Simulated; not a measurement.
Consider GaFeC4N4.

Input

```
crystal:
  lattice:
    - [5.8320956327, 0.0, 0.0]
    - [0.0, 5.8320956327, 0.0]
    - [0.0, 0.0, 5.8320956327]
  atoms:
    - { symbol: Ga, position: [0.0, 0.0, 0.0] }
    - { symbol: Fe, position: [0.5, 0.5, 0.5], spin: 2.54 }
    - { symbol: C, position: [0.1946033904, 0.1946033904, 0.1946033904] }
    - { symbol: C, position: [0.1946033904, 0.8053966096, 0.8053966096] }
    - { symbol: C, position: [0.8053966096, 0.1946033904, 0.8053966096] }
    - { symbol: C, position: [0.8053966096, 0.8053966096, 0.1946033904] }
    - { symbol: "N", position: [0.3102849147, 0.3102849147, 0.3102849147] }
    - { symbol: "N", position: [0.3102849147, 0.6897150853, 0.6897150853] }
    - { symbol: "N", position: [0.6897150853, 0.3102849147, 0.6897150853] }
    - { symbol: "N", position: [0.6897150853, 0.6897150853, 0.3102849147] }
basis:
  ecutwfc: 420
kpoints:
  mp_grid: { grid: [6, 6, 6] }
hamiltonian:
  xc: pbe
scf:
  occupations: { method: gaussian, width: 0.02 }
output:
  forces: true
  stress: true
  eigenvalues: true
  populations: true
  write_density: true
  write_potential: true
  elf: true
  volumetric_format: npy
magnetization:
  spin_polarized: true
relax:
  adjacent_minimum: "off"
  f_tol: 0.01
  max_steps: 80
  cell: { stress_tol: 0.05 }
```

Command:

```sh
dft run input.yaml --threads 1 --pin off --max-ram 2560MiB --backend cpu --events-out ev --progress --plain --runs-dir out
```

Below, planes, directions and counts refer to the conventional cell (a = 5.84 Å, b = 5.84 Å, c = 5.84 Å, α = 90.00°, β = 90.00°, γ = 90.00°).

The fields are those of the run's last geometry, not of the input's.

Space group P-43m; a structure generated by program, which may or may not match a known phase; spin-polarised.

Level of theory: DFT PBE, scalar-relativistic, plane waves, PAW.

What can the converged valence pseudo-density, electron localisation function and spin density tell about the bonding?

C–N (1.17 Å): the density is about 3.5 e/Å³ at the midpoint; the ELF peaks at about 0.85 between the atoms (inside overlapping PAW spheres, so only a guide) (a short, multiple covalent bond).
Fe–N (1.92 Å): the density is about 0.71 e/Å³ at the midpoint; the ELF peaks at about 0.90 in the valence shell of N, 0.6 Å from its nucleus, and is about 0.20 at the midpoint; no shared electron pair shows on this line.
Ga–C (1.97 Å): ρ is about 0.75 e/Å³ halfway; the ELF peaks at about 0.95 in the valence shell of C, 0.7 Å from its nucleus, and is about 0.60 at the midpoint.
The largest spin moments sit on Fe: +2.3 μB in one cell of 10 atoms: parallel main moments, as they must be, since the calculation's own cell holds one magnetic site. The cell of the calculation (10 atoms) carries 3.0 μB of net spin moment.

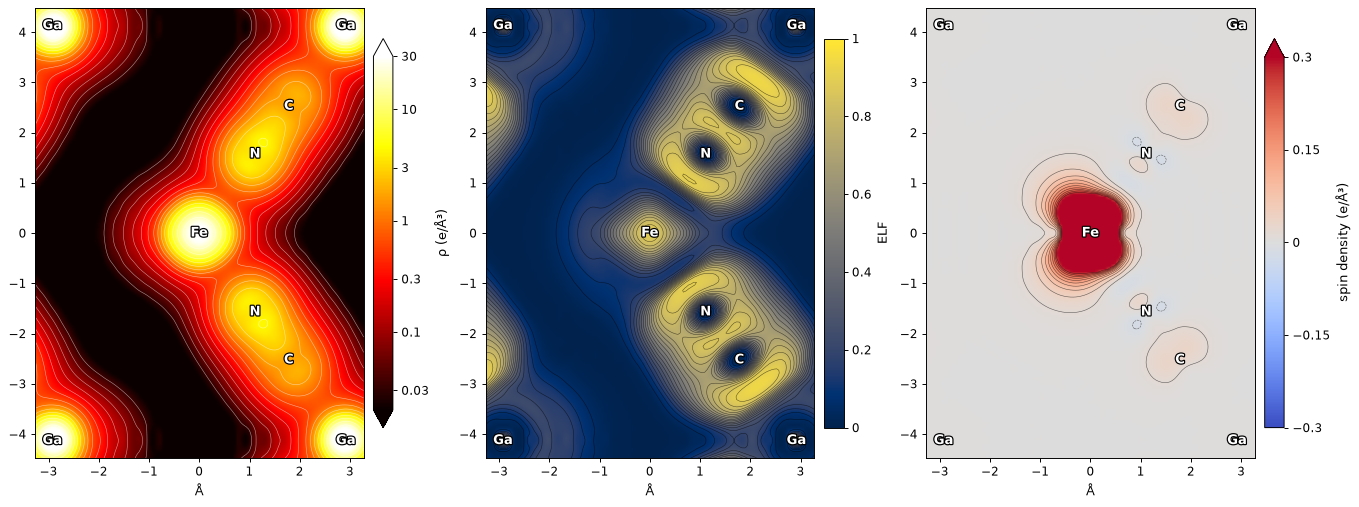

Computed valence pseudo-density, electron localisation function and spin density on the (101) plane of the conventional cell, in this order. 

The density is the valence pseudo-density of a PAW calculation; it isn't the true density close to the nuclei.

Cost: the PBE cell relaxation behind this (10 atoms in its input) took 49 s of wall time on one thread of AMD EPYC 9R45 (Zen 5), with a peak memory of 0.61 GiB. The host was shared, so the time is rough. The program was a development build.
